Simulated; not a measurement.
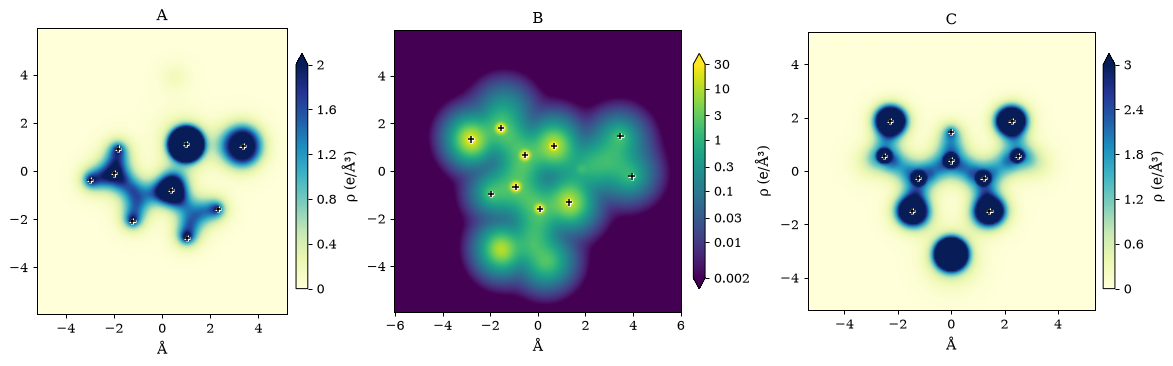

The electron density of 3 systems, each on a plane through atoms (crosses mark nuclei in the plane).

Level of theory: RKS PBE0-D4/def2-TZVPP.

System 1: C6H16Cl2N2Sn (SMILES CC[N](C)[Sn]([Cl])([Cl])[N](C)CC), the plane of atoms N3, Sn5 and Cl7. Geometry: PBE0-D4/def2-TZVP; core potentials replace the inner electrons of Sn.

```json
{"atom": "C", "x (Å)": "-0.7793", "y (Å)": "2.0035", "z (Å)": "-0.9422"}
{"atom": "C", "x (Å)": "-1.0420", "y (Å)": "2.2458", "z (Å)": "0.5273"}
{"atom": "N", "x (Å)": "-0.7208", "y (Å)": "1.1042", "z (Å)": "1.3679"}
{"atom": "C", "x (Å)": "-1.1125", "y (Å)": "1.3159", "z (Å)": "2.7478"}
{"atom": "Sn", "x (Å)": "1.0233", "y (Å)": "0.1677", "z (Å)": "1.0374"}
{"atom": "Cl", "x (Å)": "2.8140", "y (Å)": "1.6172", "z (Å)": "0.6819"}
{"atom": "Cl", "x (Å)": "1.5254", "y (Å)": "-1.0355", "z (Å)": "2.9764"}
{"atom": "N", "x (Å)": "0.9583", "y (Å)": "-1.0251", "z (Å)": "-0.5620"}
{"atom": "C", "x (Å)": "2.1996", "y (Å)": "-1.6414", "z (Å)": "-0.9841"}
{"atom": "C", "x (Å)": "-0.2079", "y (Å)": "-1.8919", "z (Å)": "-0.6563"}
{"atom": "C", "x (Å)": "-0.6286", "y (Å)": "-2.1449", "z (Å)": "-2.0942"}
{"atom": "H", "x (Å)": "0.2840", "y (Å)": "1.8520", "z (Å)": "-1.1540"}
{"atom": "H", "x (Å)": "-1.3238", "y (Å)": "1.1271", "z (Å)": "-1.2994"}
{"atom": "H", "x (Å)": "-1.0981", "y (Å)": "2.8691", "z (Å)": "-1.5260"}
{"atom": "H", "x (Å)": "-0.5072", "y (Å)": "3.1515", "z (Å)": "0.8568"}
{"atom": "H", "x (Å)": "-2.1110", "y (Å)": "2.4538", "z (Å)": "0.6714"}
{"atom": "H", "x (Å)": "-2.2021", "y (Å)": "1.4286", "z (Å)": "2.7971"}
{"atom": "H", "x (Å)": "-0.8379", "y (Å)": "0.4616", "z (Å)": "3.3673"}
{"atom": "H", "x (Å)": "-0.6647", "y (Å)": "2.2177", "z (Å)": "3.1908"}
{"atom": "H", "x (Å)": "3.0353", "y (Å)": "-0.9550", "z (Å)": "-0.8335"}
{"atom": "H", "x (Å)": "2.4183", "y (Å)": "-2.5746", "z (Å)": "-0.4435"}
{"atom": "H", "x (Å)": "2.1662", "y (Å)": "-1.8730", "z (Å)": "-2.0534"}
{"atom": "H", "x (Å)": "-0.0255", "y (Å)": "-2.8551", "z (Å)": "-0.1528"}
{"atom": "H", "x (Å)": "-1.0396", "y (Å)": "-1.4149", "z (Å)": "-0.1269"}
{"atom": "H", "x (Å)": "0.1377", "y (Å)": "-2.6842", "z (Å)": "-2.6540"}
{"atom": "H", "x (Å)": "-1.5386", "y (Å)": "-2.7492", "z (Å)": "-2.1182"}
{"atom": "H", "x (Å)": "-0.8241", "y (Å)": "-1.2012", "z (Å)": "-2.6082"}
```

System 2: C6H4BF7O2 (SMILES C[B-]1(F)OC(C(F)(F)F)=CC(C(F)(F)F)=[O+]1), the plane of atoms C10, C11 and O16. Geometry: PBE0-D4/def2-TZVP.

```yaml
atoms:
  - { symbol: C, position_ang: [-0.3318, -0.0034, 2.8606] }
  - { symbol: B, position_ang: [0.4097, 0.2389, 1.4963] }
  - { symbol: F, position_ang: [1.6723, 0.7589, 1.5238] }
  - { symbol: O, position_ang: [-0.4110, 1.1913, 0.5842] }
  - { symbol: C, position_ang: [-0.3784, 1.0831, -0.6725] }
  - { symbol: C, position_ang: [-1.0315, 2.2512, -1.4138] }
  - { symbol: F, position_ang: [-0.4370, 3.3901, -1.0840] }
  - { symbol: F, position_ang: [-0.9422, 2.0949, -2.7325] }
  - { symbol: F, position_ang: [-2.3172, 2.3303, -1.0863] }
  - { symbol: C, position_ang: [0.1355, -0.0042, -1.3581] }
  - { symbol: C, position_ang: [0.5109, -1.0812, -0.5737] }
  - { symbol: C, position_ang: [0.8897, -2.4245, -1.2003] }
  - { symbol: F, position_ang: [0.0199, -3.3573, -0.8266] }
  - { symbol: F, position_ang: [2.1015, -2.7879, -0.8018] }
  - { symbol: F, position_ang: [0.8859, -2.3540, -2.5293] }
  - { symbol: O, position_ang: [0.5234, -1.0826, 0.6880] }
  - { symbol: H, position_ang: [0.2386, -0.6943, 3.4865] }
  - { symbol: H, position_ang: [-1.3327, -0.4209, 2.7271] }
  - { symbol: H, position_ang: [-0.4308, 0.9348, 3.4120] }
  - { symbol: H, position_ang: [0.1338, -0.0540, -2.4334] }
```

System 3: C6H4F6O2Sn (SMILES [CH3][Sn-]1[O]C(C(F)(F)F)=CC(C(F)(F)F)=[O+]1), the plane of atoms C9, C10 and C11. Geometry: PBE0-D4/def2-TZVP; core potentials replace the inner electrons of Sn.

```tsv
atom	x (Å)	y (Å)	z (Å)
C	-1.2933	-0.6739	2.4988
Sn	0.7842	-0.0106	2.5486
O	0.3106	1.5208	1.0251
C	0.1106	1.3473	-0.1979
C	-0.4134	2.6120	-0.9027
F	-1.5649	2.9891	-0.3507
F	0.4624	3.6040	-0.7630
F	-0.6230	2.4265	-2.2053
C	0.3114	0.2004	-0.9608
C	0.8550	-0.9692	-0.4374
C	1.1157	-2.1468	-1.3945
F	2.4109	-2.4521	-1.3944
F	0.7543	-1.8808	-2.6490
F	0.4335	-3.2155	-0.9880
O	1.1918	-1.2185	0.7417
H	-1.6823	-0.6939	1.4786
H	-1.9141	-0.0010	3.0966
H	-1.3745	-1.6781	2.9237
H	0.0831	0.2358	-2.0130
```

**Match each panel to its system.**

Panel A is system 1, C6H16Cl2N2Sn: the plane holds C, N, Sn, Cl and H. Sn–N (2.01 Å): the density is about 0.84 e/Å³ at the midpoint. Panel B is system 2, C6H4BF7O2: the plane holds O, C, F and H. C–O (1.26 Å): the density is about 2.9 e/Å³ at the midpoint. Panel C is system 3, C6H4F6O2Sn: the plane holds O, C, F and H. C–O (1.25 Å): ρ is about 3 e/Å³ halfway.

Timing: 3 timed runs behind this (PBE0-D4/def2-TZVPP single point; inputs of 19 to 27 atoms) took 2.1 to 7 s of wall time each, on one NVIDIA H100 GPU, with 11 threads of AMD EPYC 7R13. Launch command of the longest: `dft run in.yaml --threads 11 --pin off --events-out ev --progress --plain --max-ram 174080MiB --backend cuda --devices 0, --max-vram 75GiB`. The hosts were shared, and the program was a development build.
